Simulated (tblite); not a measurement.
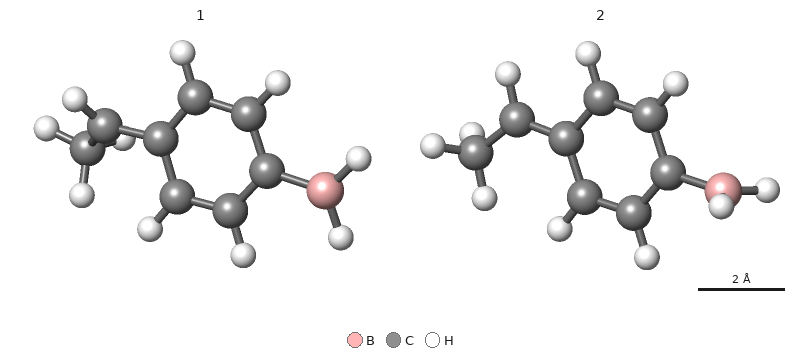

Two geometries of C8H10B (charge +1), drawn at one scale. One is the start of a relaxation, the other its converged end. A ball-and-stick model, seen at a tilt.

Computed with tblite 0.8.0, GFN2-xTB geometry optimisation, gas phase. 

Question: Which of the two is the end point?

Answer: Structure 2 is the relaxed one. The atom that moves furthest after the best rigid fit is an H atom (1.61 Å). Largest moves by element: H 1.61 Å, C 0.47 Å, B 0.22 Å. Among the contacts that change: C–C 1.454 → 1.383 Å, C–C 1.514 → 1.452 Å, C–C 1.370 → 1.430 Å, C–C 1.375 → 1.414 Å. Bond angles that change, for instance: H–C–H 113.7° → 103.8°, C–C–C 115.4° → 123.8°, C–C–H 106.9° → 114.9°. Among other motions, torsion angles change about B–C by about 85°, C–C by about 70°, C–C by about 50°. The energy falls by 0.963 eV in 113 geometry steps.
